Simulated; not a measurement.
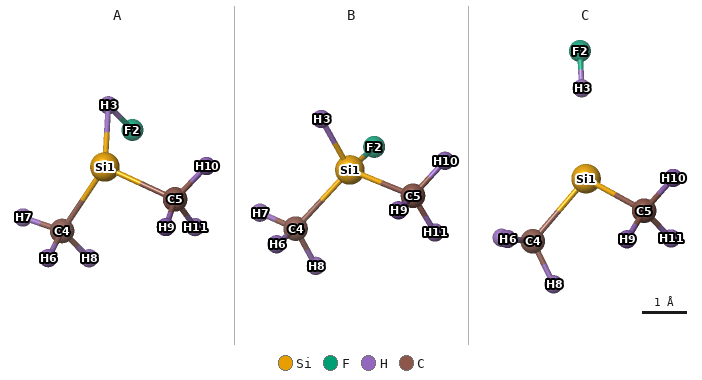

Three geometries of C$_{2}$H$_{7}$FSi: a saddle point and the two minima that it joins, in shuffled order. Style: ball-and-stick. Shown at a tilt. Sticks join atoms that are closer than about 1.2 times the sum of their covalent radii (a little more with hydrogen).

Stationary points at PBE0-D4/def2-TZVP, single-point energies with CCSD(T)/CBS (def2-TZVPP where no basis is named). The energies are electronic, without zero-point or thermal terms, and both ends are the minima reached downhill from the saddle, with any fragments still in contact. CCSD(T)/CBS stands for a frozen-core estimate: MP2 correlation extrapolated from def2-TZVPP and def2-QZVPP, CCSD(T) minus MP2 from the smaller set.

### Which frame is the transition state, what reaction does it lead through, and what barrier is to be expected?

Frame A is the saddle point. Counted by bonded pieces, B holds C₂H₇FSi and C holds C₂H₆Si + HF. From B over the saddle to C, a bond forms: F2–H3 (2.48 → 1.11 → 0.95 Å). Bonds break: Si1–F2 (1.61 → 2.04 → 3.24 Å), Si1–H3 (1.49 → 1.71 → 2.29 Å). The saddle has one imaginary mode, 959i cm⁻¹. With CCSD(T)/CBS the barrier is 94.3 kcal/mol from B and 11.2 kcal/mol from C, and C lies 83.1 kcal/mol above B.

Timing: 3 of the runs behind this (PBE0-D4/def2-TZVP vibrational analysis; inputs of 11 atoms) needed 96 s to 1.8 min of wall time each, on 4 threads of Arm Neoverse V1. Launch command: `dft run in.yaml --threads 4 --pin off --events-out ev --progress --plain --max-ram 9574MiB`. The hosts were shared, so the times are rough. The program was a development build.
